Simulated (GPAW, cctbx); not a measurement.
# P: does the functional change the density? PBE, LDA, RPBE and r²SCAN

P in the orthorhombic space group Cmce, a = 3.328 Å, b = 11.223 Å and c = 4.521 Å. The same cell was run with PBE, LDA, RPBE and r²SCAN in GPAW, and the bars show how far three structure factors of the conventional cell lie from those by PBE. The cell and the atoms were relaxed with PBE first. Core electrons are frozen as in free atoms, for r²SCAN as in those by PBE.

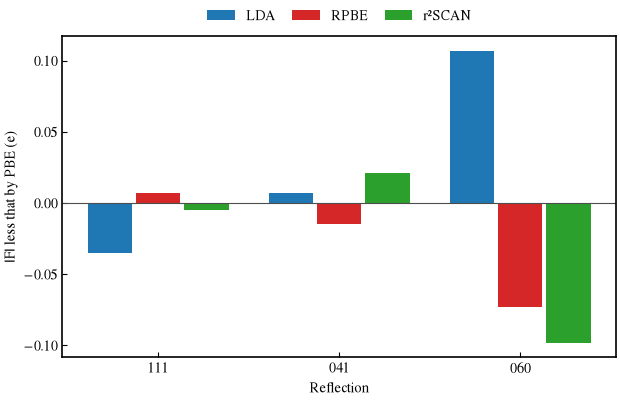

| functional | F(111) (e) | F(041) (e) | F(060) (e) |
| --- | --- | --- | --- |
| PBE | 60.685 | 28.811 | 65.243 |
| LDA | 60.650 | 28.818 | 65.350 |
| RPBE | 60.692 | 28.796 | 65.170 |
| r²SCAN | 60.680 | 28.832 | 65.145 |

The largest difference is 0.107 e, by LDA on 060. For comparison, bonding itself changes |F| of 060 by −0.505 e with PBE, so the choice of functional is a small correction to it.

Unless a measurement is named, the values are calculated.

Wall times of the underlying runs (P), on shared hosts:

| program | run | level | atoms | k-mesh | cutoff | hardware | runs | wall time |
| --- | --- | --- | --- | --- | --- | --- | --- | --- |
| GPAW | SCF and density | PBE | 4 | 6×4×6 | 450 eV | 8 MPI ranks of Arm Neoverse V2 | 1 | 7.3 s |
| GPAW | SCF and density | LDA | 4 | 6×4×6 | 450 eV | 8 MPI ranks of Arm Neoverse V2 | 1 | 6.5 s |
| cctbx | structure factors | – | – | – | – | 1 thread of Arm Neoverse V2 | 2 | 0.25 s each |
| GPAW | SCF and density | RPBE | 4 | 6×4×6 | 450 eV | 8 MPI ranks of Arm Neoverse V2 | 1 | 7.5 s |
| GPAW | SCF and density | r2SCAN | 4 | 6×4×6 | 450 eV | 8 MPI ranks of Arm Neoverse V2 | 1 | 16 s |

Each time is that of one step. Some steps read the files of earlier runs, which need not all be listed here.
